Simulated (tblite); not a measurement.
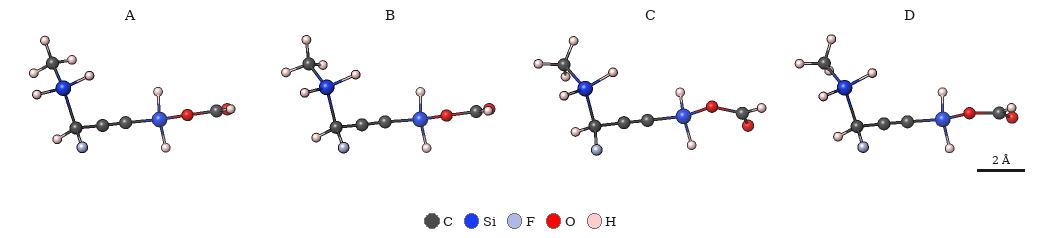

4 geometries from one relaxation of C5H9FO2Si2, in shuffled order. A ball-and-stick model, seen at a tilt.

The calculation used tblite, GFN2-xTB geometry optimisation, gas phase. 

Q: Order the frames from highest to lowest energy.

A: C, D, B, A. They are steps 0, 46, 84, 165, at +80.2 kJ/mol, +4.73 kJ/mol, +1.45 kJ/mol relative to the last. The energy falls by 80.2 kJ/mol in 165 geometry steps. An H atom moves most after the best rigid fit: 1.36 Å. Largest moves by element: H 1.36 Å, O 0.72 Å, F 0.45 Å, C 0.41 Å, Si 0.25 Å. Among the contacts that change: C–Si 1.865 → 1.941 Å, O–Si 1.753 → 1.679 Å, C–O 1.375 → 1.305 Å, C–O 1.261 → 1.195 Å. Bond angles that change, for instance: O–C–H 124.0° → 110.9°, O–C–O 117.6° → 125.8°, H–Si–H 107.7° → 114.0°. Among other motions, groups turn about C–Si by about 50°, O–Si by about 25°, C–Si by about 25°. Cost: 1.7 s on 1 thread of Arm Neoverse V1, on a shared host.
